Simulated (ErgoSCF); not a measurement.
# HF/def2-SVPD run of GaSiH5 (GaH2(SiH3))

Aim: the electronic atomisation energy of GaSiH5 (GaH2(SiH3)) at HF/def2-SVPD, from 4 runs. 

The results are computed with ErgoSCF 3.8.

10 further runs of the same task are left out: 2 that didn't finish, 8 set aside as unsound or not needed.

### Step 1. The structure to begin with

The species is GaSiH5 (7 atoms), meant as a singlet with charge 0. SMILES: `[H][Ga]([H])[SiH3]`. The shape comes from GFN2-xTB, which is rough for such elements, and wasn't checked as a minimum.

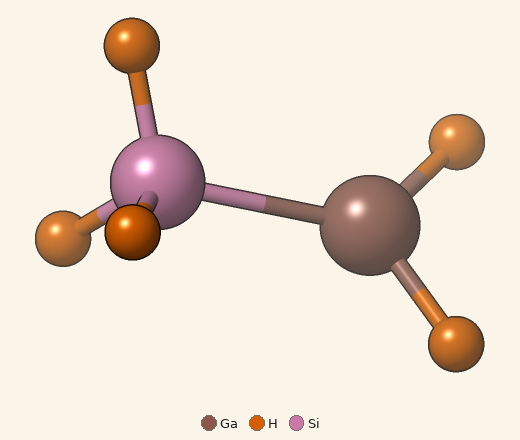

The structure, seen from a chosen angle (gallium brown, hydrogen orange, silicon pink).

### Step 2. A single-point energy at HF/def2-SVPD

File input.ego:

```
set_nthreads(1)
molecule_inline Angstrom
Ga       0.660170       1.155470       0.006130
H        2.263320       1.358430       0.053590
H        0.038850       2.646170      -0.019320
Si      -0.535550      -0.930740      -0.011480
H       -1.856820      -0.807120       0.636090
H        0.204680      -1.984390       0.712100
H       -0.774660      -1.437830      -1.377100
EOF
tmpdir = "."
charge = 0
scf.output_mulliken_pop = 1
scf.max_number_of_iterations = 120
basis = "def2-SVPD"
scf.use_diagonalization = 1
run "HF"
```

The basis set def2-SVPD is read from a file made from the Basis Set Exchange's data (not shown).

On the command line:

```sh
ergo input.ego
```

The program printed:

```text
[...]
INSC SCF_general constructor, number of basis functions: 102
[...]
INSC Energy   1 =       -875.20850826380
[...]
INDE E_LUMO =          0.02430111335
[...]
INSC Energy  17 =      -2214.72543868350  ( diff     -0.000000000011369 )
[...]
RESC CONVERGED after  17 iterations.
RESC FINAL ENERGY:      -2214.72543868350
[...]
INSC SCF: dipole_moment_x [atomic units] =      -0.12745360
INSC SCF: dipole_moment_y [atomic units] =      -0.21069633
INSC SCF: dipole_moment_z [atomic units] =      -0.01194315
[...]
```

It took 2 min on 1 thread of Arm Neoverse N1, shared host; peak memory 0.26 GiB.

### Step 3. The Ga atom, same level

File ergo.in:

```
# Ga
set_nthreads(1)
molecule_inline
Ga 0.00000000 0.00000000 0.00000000
EOF
spin_polarization = 1
basis = "def2-SVPD"
tmpdir = "."
scf.output_mulliken_pop = 1
scf.use_diagonalization = 1
scf.max_number_of_iterations = 120
run "HF"
```

The basis set def2-SVPD is read from a file made from the Basis Set Exchange's data (not shown).

Run the same way, it converges to -1922.97472 Eh (log not shown).

### Step 4. The H atom

File input.xyz:

```xyz
1
H
H      0.000000     0.000000     0.000000
```

File input.ego:

```
set_nthreads(1)
molecule "input.xyz"
basis = "def2-SVPD"
charge = 0
scf.max_number_of_iterations = 120
spin_polarization = 1
scf.use_diagonalization = 1
tmpdir = "."
scf.output_mulliken_pop = 1
run "HF"
```

The basis set def2-SVPD is read from a file made from the Basis Set Exchange's data (not shown).

Run the same way, it converges to -0.49928 Eh (log not shown).

### Step 5. The Si atom, same level

File molecule.xyz:

```xyz
1

Si     0.000000     0.000000     0.000000
```

File input.ego:

```
set_nthreads(1)
molecule "molecule.xyz"
spin_polarization = 2
scf.use_diagonalization = 1
scf.output_mulliken_pop = 1
tmpdir = "."
scf.max_number_of_iterations = 120
basis = "def2-SVPD"
run "HF"
```

The basis set def2-SVPD is read from a file made from the Basis Set Exchange's data (not shown).

Run the same way, it converges to -288.75424 Eh (log not shown).

### Step 6. Outcome

Level: HF/def2-SVPD.

| quantity | value |
| --- | --- |
| molecule: total energy | -2214.72544 Eh |
| molecule: dipole moment | 0.63 D |
| Ga atom: total energy | -1922.97472 Eh |
| Ga atom: dipole moment | 0.00 D |
| Ga atom: ⟨S²⟩ | 0.763 |
| H atom: total energy | -0.49928 Eh |
| H atom: dipole moment | 0.00 D |
| H atom: ⟨S²⟩ | 0.750 |
| Si atom: total energy | -288.75424 Eh |
| Si atom: dipole moment | 0.00 D |
| Si atom: ⟨S²⟩ | 2.014 |
| electronic atomisation energy | 13.608 eV |

In words: Taking the molecule apart into free atoms costs 13.61 eV (314 kcal/mol), before zero-point energy and without spin-orbit coupling. Hartree–Fock lacks the correlation of the bonding pairs, which as a rule makes this value much too low; in minimal bases other errors can mask that. Mulliken charges (molecule) run from -0.17 on H2 to +0.53 on Ga1; in a basis this large or diffuse they mean little.
